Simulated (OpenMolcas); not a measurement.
# A workflow on PO2 (phosphorus dioxide)

Aim: a single-point energy (UHF/STO-3G), then a single-point energy (CASSCF(5,5)/STO-3G), then a single-point energy (CASPT2(5,5)/STO-3G), then the energy (SC-NEVPT2(5,5)/STO-3G) of PO2 (phosphorus dioxide). 

Program for the calculation: OpenMolcas 26.06.

1 further run of the same task is left out (for a known fault of the program).

## 1. The structure to begin with

PO2: 3 atoms, total charge 0, spin state doublet. As SMILES, `[O]P=O`. The O1–P2 distance was set to 2.562 Å, away from the relaxed value. At this shape a bond of the SMILES string is far longer than usual.

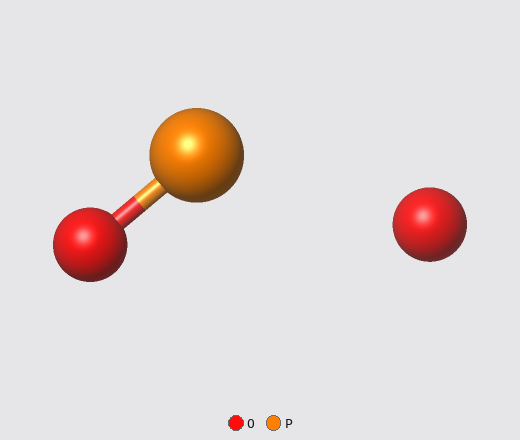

The structure, seen from a chosen angle (oxygen red, phosphorus orange).

## 2. A single-point energy at UHF/STO-3G (run 1)

geom.xyz reads:

```xyz
3

O      0.883472     2.088308     0.715037
P     -0.403940     0.077030    -0.212130
O      0.072230    -1.303340    -0.105540
```

step1.inp reads:

```
&GATEWAY
  BasLib = $CurrDir
  Coord = geom.xyz
  Basis = STO-3G
  Group = NoSym

&SEWARD

&SCF
  UHF
  Spin = 2
  Scramble = 0.25
  PrOrbitals = 1 1
```

The basis set STO-3G is read from a file made from the Basis Set Exchange's data (not shown).

Run with:

```sh
$ export MOLCAS_MEM=1860
$ pymolcas step1.inp > step1.log
```

The log of the run (excerpt; [...] marks lines left out):

```text
--- Start Module: gateway ---
[...]
--- Stop Module: gateway /rc=_RC_ALL_IS_WELL_ ---
--- Start Module: seward ---
[...]
      Basis functions           19
--- Stop Module: seward /rc=_RC_ALL_IS_WELL_ ---
--- Start Module: scf ---
[...]
       Convergence after 135 Iterations
[...]
::    Total SCF energy                               -484.4524143587
[...]
      Total spin, S                                     1.0685789052
[...]
      Total electronic charge=   31.000000
      Total            charge=   -0.000000
[...]
      Dipole Moment (debye):
      Origin of the operator (angstrom)=    0.0441    0.2373    0.0505
                   X= -3.9909E-01               Y=  7.2681E-01               Z= -1.3700E-01           Total=  8.4041E-01
      Quadrupole Moment (debye*angstrom):
[...]
--- Stop Module: scf /rc=_RC_ALL_IS_WELL_ ---
[...]
```

Wall time 4.5 s (1 thread of Intel Xeon Platinum 8488C (Sapphire Rapids), shared host); peak memory 0.37 GiB.

## 3. A single-point energy at CASSCF(5,5)/STO-3G (run 2)

geom.xyz is that of step 2.

step2.input reads:

```
* O2P CASSCF
&GATEWAY
BasLib
$CurrDir
Coord
geom.xyz
Basis
STO-3G
Group
NoSym
&SEWARD
&RASSCF
FileOrb
$CurrDir/step1.UnaOrb
Spin
2
Nactel
5 0 0
Inactive
13
Ras2
5
OrbListing
Nothing
```

The basis set STO-3G is read from a file made from the Basis Set Exchange's data (not shown).

Run with:

```sh
$ export MOLCAS_MEM=1860
$ pymolcas step2.input > step2.log
```

The log of the run (excerpt; [...] marks lines left out):

```text
--- Start Module: gateway ---
[...]
--- Stop Module: gateway /rc=_RC_ALL_IS_WELL_ ---
--- Start Module: seward ---
[...]
      Basis functions           19
--- Stop Module: seward /rc=_RC_ALL_IS_WELL_ ---
--- Start Module: rasscf ---
[...]
      Number of active orbitals                  5
[...]
      Spin quantum number                      0.5
[...]
      Active orbitals                            5
[...]
      Number of CSFs                            75
[...]
      Number of root(s) required                 1
[...]
      Convergence after 10 iterations
[...]
      printout of CI-coefficients larger than  0.05 for root  1
      energy=    -484.540128
      conf/sym  11111     Coeff  Weight
             1  22u00  -0.74216 0.55080
             6  2udu0   0.33238 0.11048
            16  2uud0   0.19174 0.03676
            30  20u20  -0.46001 0.21161
            36  uduud   0.05037 0.00254
            41  02u02  -0.22855 0.05224
[...]
      Natural orbitals and occupation numbers for root  1
      sym 1:   1.823460   1.371503   1.000005   0.628493   0.176539
      ************************************************************************************************************************
      *                                                    Final results                                                     *
[...]
::    RASSCF root number  1 Total energy:   -484.54012767
[...]
      Total electronic charge=   31.000000
      Total            charge=   -0.000000
[...]
      Dipole Moment (debye):
      Origin of the operator (angstrom)=    0.0441    0.2373    0.0505
                   X= -3.9864E-01               Y=  6.9692E-01               Z= -1.4027E-01           Total=  8.1503E-01
      Quadrupole Moment (debye*angstrom):
[...]
--- Stop Module: rasscf /rc=_RC_ALL_IS_WELL_ ---
[...]
```

It took 2 s on 1 thread of Intel Xeon Platinum 8488C (Sapphire Rapids), shared host; peak memory 0.37 GiB.

## 4. The energy at CASPT2(5,5)/STO-3G (run 3)

geom.xyz is that of step 3.

step3.inp reads:

```
>>> EXPORT MOLCAS_PRINT=2

&GATEWAY
  BasLib
  $CurrDir
  Coord
  geom.xyz
  Basis
  STO-3G
  Group
  NoSym

&SEWARD

&RASSCF
  FileOrb
  $CurrDir/step2.RasOrb
  Spin
  2
  Nactel
  5 0 0
  Inactive
  13
  Ras2
  5
  OrbListing
  Nothing

&CASPT2
  Imaginary
  0.1
  Frozen
  7
```

The basis set STO-3G is read from a file made from the Basis Set Exchange's data (not shown).

Run with:

```sh
$ export MOLCAS_MEM=1860
$ pymolcas step3.inp > step3.log
```

The log of the run:

```text
--- Start Module: gateway ---

                                              &GATEWAY

                       available to each process: 1.9 GB of memory, 1 thread

 Basis Set     1 Label: O.STO-3G
 Basis set is read from library:.
 basistype.tbl is not found

 Basis Set     2 Label: P.STO-3G
 Basis set is read from library:.
 basistype.tbl is not found

 Basis Set     3 Label: O.STO-3G
 Basis set is read from library:.
 basistype.tbl is not found

++    Symmetry information:
      ---------------------

                    Character Table for C1

                             E
                    a        1  x, y, xy, Rz, z, xz, Ry, yz, Rx, I
--

++    Basis set information:
      ----------------------

      Basis set label: O.STO-3G.........

      Electronic valence basis set:
      ------------------
      Associated Effective Charge   8.000000 au
      Associated Actual Charge      8.000000 au
      Nuclear Model: Point charge

      Shell  nPrim  nBasis  Cartesian Spherical Contaminant
         s       6       2        X
         p       3       1        X

      Basis set label: P.STO-3G.........

      Electronic valence basis set:
      ------------------
      Associated Effective Charge  15.000000 au
      Associated Actual Charge     15.000000 au
      Nuclear Model: Point charge

      Shell  nPrim  nBasis  Cartesian Spherical Contaminant
         s       9       3        X
         p       6       2        X

      Basis set label: O.STO-3G.........

      Electronic valence basis set:
      ------------------
      Associated Effective Charge   8.000000 au
      Associated Actual Charge      8.000000 au
      Nuclear Model: Point charge

      Shell  nPrim  nBasis  Cartesian Spherical Contaminant
         s       6       2        X
         p       3       1        X
--

++    Molecular structure info:
      -------------------------

                    ************************************************
                    **** Cartesian Coordinates / bohr, angstrom ****
                    ************************************************

     Center  Label                x              y              z                     x              y              z
        1      O1               1.669520       3.946330       1.351224              0.883472       2.088308       0.715037
        2      P2              -0.763336       0.145566      -0.400868             -0.403940       0.077030      -0.212130
        3      O3               0.136495      -2.462956      -0.199442              0.072230      -1.303340      -0.105540

                    ***************************************
                    *    InterNuclear Distances / bohr    *
                    ***************************************

               1 O1            2 P2            3 O3
    1 O1       0.000000
    2 P2       4.840912        0.000000
    3 O3       6.770057        2.766704        0.000000

                    *******************************************
                    *    InterNuclear Distances / angstrom    *
                    *******************************************

               1 O1            2 P2            3 O3
    1 O1       0.000000
    2 P2       2.561700        0.000000
    3 O3       3.582560        1.464077        0.000000
--

            Nuclear Potential Energy             77.61501889 au

--- Stop Module: gateway /rc=_RC_ALL_IS_WELL_ ---

--- Start Module: seward ---

                                              &SEWARD

                       available to each process: 1.9 GB of memory, 1 thread

               SEWARD will generate:
                  Multipole Moment integrals up to order  2
                  Kinetic Energy integrals
                  Nuclear Attraction integrals (point charge)
                  One-Electron Hamiltonian integrals
                  Velocity integrals
                  Orbital angular momentum around (  0.0833   0.4484   0.0954 )
                  Velocity quadrupole around (  0.0833   0.4484   0.0954 )
                  Two-Electron Repulsion integrals

                   Integrals are discarded if absolute value <: 1.00E-14
                   Integral cutoff threshold is set to       <: 1.00E-16

            Nuclear Potential Energy             77.61501889 au

      Basis set specifications :
      Symmetry species         a
      Basis functions           19

--- Stop Module: seward /rc=_RC_ALL_IS_WELL_ ---

--- Start Module: rasscf ---

                                              &RASSCF

                       available to each process: 1.9 GB of memory, 1 thread

      Header of the ONEINT file:
      --------------------------

      OrdInt status: non-squared

      Cartesian coordinates in angstrom:
      -----------------------------------------------------
      No.  Label        X            Y            Z
      -----------------------------------------------------
       1   O1         0.88347200   2.08830800   0.71503700
       2   P2        -0.40394000   0.07703000  -0.21213000
       3   O3         0.07223000  -1.30334000  -0.10554000
      -----------------------------------------------------
      Nuclear repulsion energy =   77.61501889

++    Wave function specifications:
      -----------------------------

      Number of closed shell electrons          26
      Number of electrons in active shells       5
      Max number of holes in RAS1 space          0
      Max nr of electrons in RAS3 space          0
      Number of inactive orbitals               13
      Number of active orbitals                  5
      Number of secondary orbitals               1
      Spin quantum number                      0.5
      State symmetry                             1
--

++    Orbital specifications:
      -----------------------

      Symmetry species                           1
                                                 a
      Frozen orbitals                            0
      Inactive orbitals                         13
      Active orbitals                            5
      RAS1 orbitals                              0
      RAS2 orbitals                              5
      RAS3 orbitals                              0
      Secondary orbitals                         1
      Deleted orbitals                           0
      Number of basis functions                 19
--

++    CI expansion specifications:
      ----------------------------

      Number of CSFs                            75
      Number of determinants                   100
      Number of root(s) required                 1
      Root chosen for geometry opt.              1
      CI root used                               1

      highest root included in the CI            1
      max. size of the explicit Hamiltonian     75
--

++    Optimization specifications:
      ----------------------------

      RASSCF algorithm: Conventional
      Maximum number of macro iterations       200
      Maximum number of SX iterations          100
      Threshold for RASSCF energy            1.000E-08
      Threshold for max MO rotation          1.000E-01
      Threshold for max BLB element          1.000E-04
      Level shift parameter                  5.000E-01
      Make Quasi-Newton update
--

      The MO-coefficients are taken from the file:
      step2.RasOrb
      Title: RASSCF average (pseudo-natural) orbitals

      Total molecular charge    0.00

      ************************************************************************************************************************
      *                                            Wave function control section                                             *
      ************************************************************************************************************************

                                         RASSCF iterations: Energy and convergence statistics
                                         ----------------------------------------------------

          iter iter root      energy       change     param      element    value   shift minimum  type update hh:mm:ss
 Nr of preliminary CI iterations:   1
        1   1    3    1  -484.54012767    0.00E+00  -5.07E-06   13  19 1 -1.23E-05   0.19   0.00    SX    NO    0:00:00
        2   1    3    1  -484.54012767   -1.51E-10   3.07E-06   13  19 1 -3.43E-06   0.19   0.00    SX    NO    0:00:00
        3   1    3    1  -484.54012767   -3.60E-11   2.95E-06   13  19 1 -3.18E-06   0.19   0.00    SX    NO    0:00:00
        4   1    3    1  -484.54012767   -2.52E-11   2.83E-06   12  17 1  1.57E-06   0.19   0.00    SX    NO    0:00:00
      Convergence after  4 iterations
        5   1    3    1  -484.54012767   -1.69E-11   2.83E-06   12  17 1  1.50E-06   0.19   0.00    SX    NO    0:00:00

      ************************************************************************************************************************
                                                      Wave function printout:
                       occupation of active orbitals, and spin coupling of open shells (u,d: Spin up or down)
      ************************************************************************************************************************

      Note: transformation to natural orbitals
      has been made, which may change the order of the CSFs.

      printout of CI-coefficients larger than  0.05 for root  1
      energy=    -484.540128
      conf/sym  11111     Coeff  Weight
             1  22u00  -0.74216 0.55080
             6  2udu0   0.33238 0.11048
            16  2uud0   0.19174 0.03676
            30  20u20  -0.46001 0.21161
            36  uduud   0.05037 0.00254
            41  02u02  -0.22855 0.05224
            63  0udu2   0.10207 0.01042
            72  0uud2   0.05933 0.00352
            75  00u22  -0.14150 0.02002

      Natural orbitals and occupation numbers for root  1
      sym 1:   1.823462   1.371504   1.000005   0.628492   0.176537

      ************************************************************************************************************************
      *                                                    Final results                                                     *
      ************************************************************************************************************************

++    Final optimization conditions:
      ------------------------------

      Average CI energy                            -484.54012767
      RASSCF energy for state  1                   -484.54012767
      Super-CI energy                                -0.00000000
      RASSCF energy change                           -0.00000000
      Max change in MO coefficients               3.069E-06
      Max non-diagonal density matrix element     2.835E-06
      Maximum BLB matrix element                  1.504E-06
      (orbital pair  12,  17 in symmetry   1)
      Norm of electronic gradient            2.269E-06
--

      Final state energy(ies):
      ------------------------

::    RASSCF root number  1 Total energy:   -484.54012767
      Von Neumann Entropy (Root   1) =  1.82868

      Mulliken population analysis for root number:  1
      -----------------------------------------------

++    Molecular charges:
      ------------------

      Mulliken charges per centre
      ---------------------------

                O1      P2      O3
      Total    8.0291 14.6096  8.3613

      N-E     -0.0291  0.3904 -0.3613

      Total electronic charge=   31.000000

      Total            charge=   -0.000000
--

      Expectation values of various properties for root number:  1
      -----------------------------------------------------------

++    Molecular properties:
      ---------------------

      Charge (e):
                      =   -0.0000
      Dipole Moment (debye):
      Origin of the operator (angstrom)=    0.0441    0.2373    0.0505
                   X= -3.9862E-01               Y=  6.9686E-01               Z= -1.4027E-01           Total=  8.1498E-01
      Quadrupole Moment (debye*angstrom):
      Origin of the operator (angstrom)=    0.0441    0.2373    0.0505
                  XX= -1.8721E+01              XY=  4.8561E-01              XZ= -2.6792E-01              YY= -2.2701E+01
                  YZ= -2.4256E-01              ZZ= -1.8306E+01
      In traceless form (debye*angstrom)
                  XX=  1.7828E+00              XY=  7.2841E-01              XZ= -4.0188E-01              YY= -4.1880E+00
                  YZ= -3.6384E-01              ZZ=  2.4052E+00
--

      Mulliken spin population analysis for root number:  1
      ---------------------------------------------------

++    Molecular charges:
      ------------------

      Mulliken spin population per centre
      ---------------------------

                O1      P2      O3
      Total    1.3026 -0.2765 -0.0261

      Total electronic spin=    1.000000
--

      Average orbitals are written to the RASORB file
      Natural orbitals for root   1 are written to the RASORB.1 file
      Spin density orbitals for root   1 are written to the SPDORB.1 file

--- Stop Module: rasscf /rc=_RC_ALL_IS_WELL_ ---

--- Start Module: caspt2 ---

                                              &CASPT2

                       available to each process: 1.9 GB of memory, 1 thread

 ###############################################################################
 ###    WARNING: User changed nr of frozen orbitals.                         ###
 ###############################################################################

++    Wave function specifications:
      -----------------------------

      Number of closed shell electrons          12
      Number of electrons in active shells       5
      Max number of holes in RAS1 space          0
      Max number of electrons in RAS3 space      0
      Number of inactive orbitals                6
      Number of active orbitals                  5
      Number of secondary orbitals               1
      Spin quantum number                      0.5
      State symmetry                             1
      Number of CSFs                            75
      Number of CASSCF root(s) available         1
      CASPT2 state passed to geometry opt.       1
      A file JOBMIX will be created
      This is a CASSCF or RASSCF reference function
--

++    Orbital specifications:
      -----------------------

      Symmetry species                           1
                                                 a
      Frozen orbitals                            7
      Inactive orbitals                          6
      Active orbitals                            5
      Secondary orbitals                         1
      Deleted orbitals                           0
      Number of basis functions                 19
--

++    CASPT2 specifications:
      ----------------------

      Type of calculation                        SS-CASPT2
      Fock operator                              state-specific
      IPEA shift                                 0.25
      Real shift                                 0.00
      Imaginary shift                            0.10
      The input orbitals will be transformed to quasi-canonical
--

--------------------------------------------------------------------------------
 Estimated memory requirements:
  POLY3 :                   254030
  RHS:                      259663
  SIGMA :                   253000
  PRPCTL:                        0
 Available workspace:    232488652

++ CASPT2 computation for group   1

********************************************************************************
 Multi-State initialization phase begins for group   1
--------------------------------------------------------------------------------
********************************************************************************
 Compute H0 matrices for state    1
--------------------------------------------------------------------------------
--------------------------------------------------------------------------------
 H0 matrices have been computed.

********************************************************************************
  CASPT2 EQUATION SOLUTION
--------------------------------------------------------------------------------
 Invalid disk address                    -8
 I/O error in DaFile_checkarg
 Unit =                    45

--- Stop Module: caspt2 /rc=-6 ---

.########################.
.# Non-zero return code #.
.########################.

    Timing: Wall=1.60 User=1.11 System=0.40
```

Run time: 1.8 s. Hardware: 1 thread of Intel Xeon Platinum 8488C (Sapphire Rapids), shared host; peak memory 0.37 GiB.

The run ended with an error.

(Part 1 of 2 ends here.)
